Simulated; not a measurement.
## Y (model cell, started as body-centred cubic), mode at q = (0, 0, -0.5) of 68.1i cm⁻¹, pattern of space group no. 63: energy from the parent against largest atomic shift, fitted and tested on a withheld row

System: Y (model cell, started as body-centred cubic), mode at q = (0, 0, -0.5) of 68.1i cm⁻¹, pattern of space group no. 63, 2 Y in the cell. Cell as run: a = 3.499, b = 3.499, c = 5.713 Å, angles 90.0, 90.0, 109.5°, 2 atoms. From the study “Y (model cell, started as body-centred cubic): following an unstable mode”.

Method: DFT PBE, scalar-relativistic, plane waves, PAW; PAW set soft_1. Settings shared by all rows: cutoff 420 eV, Methfessel-Paxton occupations, smearing width 0.2 eV. Each path keeps the symmetry of its pattern, so a lower phase may lie along a pattern not tried. The starting cell was built on a prototype and not taken from a measurement, so the phase need not exist.

Results; the value marked ? is withheld:

| largest atomic shift (Å) | energy from the parent (meV/atom) |
| --- | --- |
| 0 | 0.00 |
| 0.04 | -1.14 |
| 0.08 | -4.78 |
| 0.14 | ? |
| 0.22 | -30.25 |
| 0.32 | -39.95 |
| 0.45 | -25.58 |
| 0.6 | 35.76 |

**Question.** Choose a law, fit it, and give the withheld energy from the parent (largest atomic shift = 0.14 Å).

**Law.** Measured from the parent, where it is zero, the energy is expanded in even powers of the amplitude, as for a mode whose two signs are alike. In symbols, E = c2 u² + c4 u⁴ + c6 u⁶, with energy from the parent in meV/atom.

**Fit.** Least squares on 6 rows gives c2 = -794.879, c4 = 4372.76 and c6 = -5247.59.

| largest atomic shift (Å) | computed | fit | computed − fit |
| --- | --- | --- | --- |
| 0.04 | -1.14 | -1.261 | 0.121 |
| 0.08 | -4.78 | -4.909 | 0.129 |
| 0.22 | -30.25 | -28.824 | -1.426 |
| 0.32 | -39.95 | -41.178 | 1.228 |
| 0.45 | -25.58 | -25.227 | -0.353 |
| 0.6 | 35.76 | 35.722 | 0.038 |

The quadratic term is negative, so the parent is unstable along this mode; the fit's minimum lies at u = 0.338 Å, 41.6 meV/atom down.

**Prediction.** At largest atomic shift = 0.14 Å the law predicts -13.939 meV/atom. The computed value is -14.71 meV/atom, 0.771 below the prediction (5.5 % of it). The row lies between fitted rows, so this is an interpolation. The miss is about equal to the rms residual of the fit, 0.785.

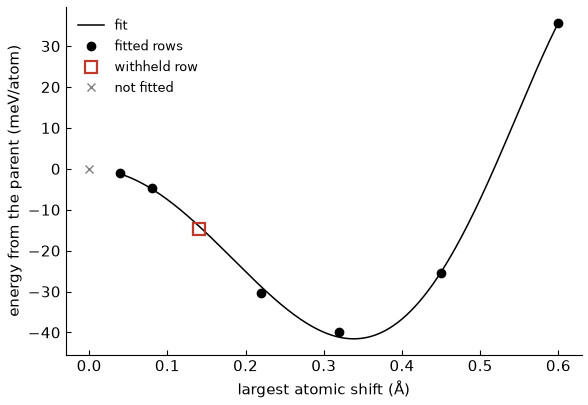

The rows, the fitted law and the withheld row.

Wall times in the study that this comes from, which may hold more runs than are used here (PBE, Y, cutoff 420 eV), all on 8 threads of Arm Neoverse V1, shared host:

| run | atoms | k-mesh | q-mesh | runs | wall time |
| --- | --- | --- | --- | --- | --- |
| SCF | 1 | 6×6×6 | – | 1 | 0.23 s |
| cell relaxation | 1 | 14×14×14 | – | 1 | 1.5 s |
| cell relaxation | 1 | 16×16×16 | – | 1 | 1.1 s |
| DFPT phonons | 1 | 16×16×16 | 4×4×4 | 1 | 64 s |
| SCF | 2 | 12×12×8 | – | 8 | 1.4 to 1.5 s each |

[Hosts, paths, dates, database ids (printed as entryN), source tags and the programs' standing remarks are cut or masked in the printed files.]
